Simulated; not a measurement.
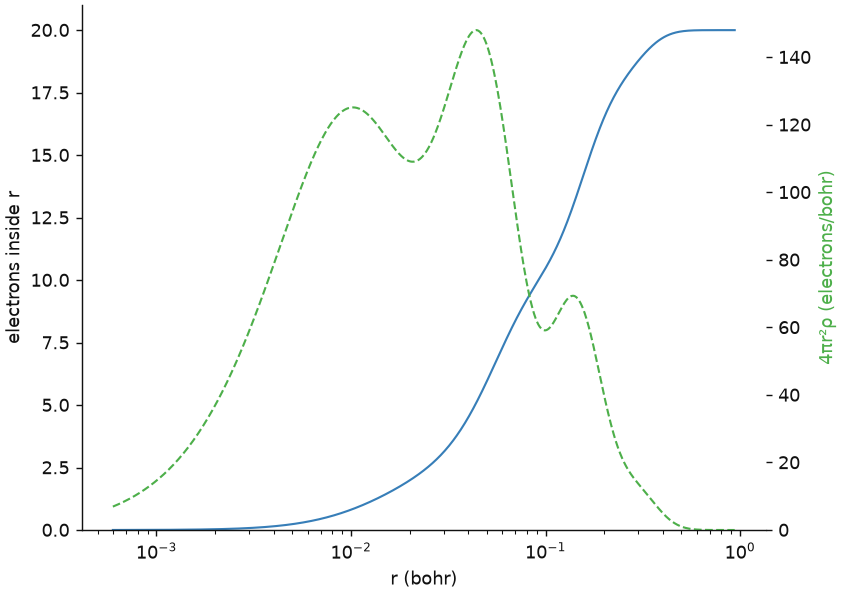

The Po⁶⁴⁺ ion; electrons: [Ar] 4s2. Level of theory: Dirac Kohn-Sham, BLYP, spin-unpolarised, spherical densities, point nucleus. Computed with the in-house radial solver.

The plot shows the number of electrons inside radius r (solid) and the radial density 4πr²ρ (dashed).

**Describe it and give its main numbers.**

The count levels off at 20 electrons. Half of them lie within 0.0920 bohr, 90 % within 0.253 bohr and 99 % within 0.426 bohr. The radial density has minima at 0.0208 and 0.0992 bohr, where the count stands at 2.1 and 10.4; these part the shells that the density resolves.

Cost: the run behind this took 0.06 s on one thread (processor not recorded).
